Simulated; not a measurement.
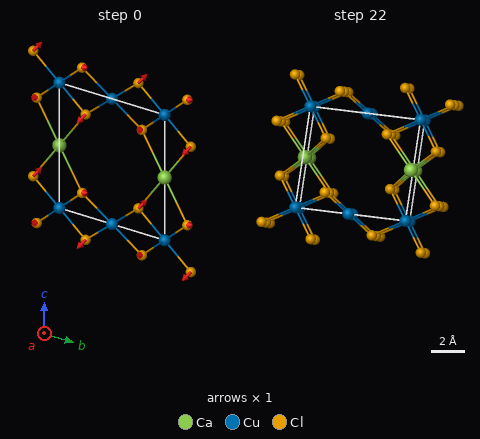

The structure of crystalline CaCu₂Cl₄ (built on the NaMn2O4-2 type type) before (left) and after (right) a relaxation, at one scale. The red arrows give the displacements (the part carried along by the change of the cell is left out), at their true length.

A ball-and-stick model of the cell of the calculation, seen along the a axis.

All numbers below come from DFT, PBEsol, plane waves, PAW.

The input:
```yaml
crystal:
  lattice:
    - [3.96333503, 0.0, 0.0]
    - [-0.39671558, 6.76099999, 0.0]
    - [-0.14199169, -2.2571597, 7.36521317]
  atoms:
    - { symbol: Ca, position: [0.5, 0.0, 0.5] }
    - { symbol: Cu, position: [0.0, 0.0, 0.0] }
    - { symbol: Cu, position: [0.5, 0.5, 0.0] }
    - { symbol: Cl, position: [0.474597, 0.783901, 0.824565] }
    - { symbol: Cl, position: [0.035903, 0.24902, 0.809991] }
    - { symbol: Cl, position: [0.964097, 0.75098, 0.190009] }
    - { symbol: Cl, position: [0.525403, 0.216099, 0.175435] }
kpoints:
  mp_grid: { grid: [6, 4, 4] }
hamiltonian:
  xc: pbesol
scf:
  occupations: { method: fermi_dirac, width: 0.03 }
relax:
  f_tol: 0.01
  cell: {}
  max_steps: 120
```

Command:
```bash
dft run input.yaml --threads 4 --pin off --max-ram 4608MiB --backend cpu --events-out ev --progress --plain --runs-dir out
```

What changed between the two?

Answer. The run was cut off at its time limit before the relaxation converged, so the last structure is only a point on the way. The energy falls by 2.476 eV per cell of the calculation in 20 accepted moves (22 points after the start). The largest force component goes from 0.8 to 0.19 eV/Å. The pressure goes from −6.52 to −0.32 GPa. The line search rejected the trial steps at points 7, 19 of the run. The largest moves relative to the cell, 0.81 Å, are those of Cl5 and Cl6. Cl5 goes along [1 −2 −3]. Cu and Ca stay in place. Cell: a 3.963 → 4.094 Å (+3.3 %), b 6.773 → 6.877 Å (+1.5 %), c 7.705 → 6.282 Å (−18.5 %), α 106.9° → 88.4°, β 91.1° → 90.6°, γ 93.4° → 100.8°. Volume −12.0 %. Among the contacts that change: Cu3–Cl5 2.938 → 3.947 Å, Cu3–Cl5 (another image) 2.550 → 3.171 Å, Ca1–Cl4 3.245 → 2.675 Å, Cu2–Cl4 2.587 → 3.155 Å. Among the angles between lasting bonds that change: Cu2–Cl7–Cu3 99.8° → 121.8°, Cl5–Ca1–Cl6 102.9° → 83.3°, Cl5–Ca1–Cl5 77.1° → 96.7°. The space group stays P-1 (No. 2). The run took 5.7 min on 4 threads of Intel(R) Xeon(R) Processor @ 2.50GHz (Skylake/Cascade Lake), on a shared host, peak memory 0.8 GiB.
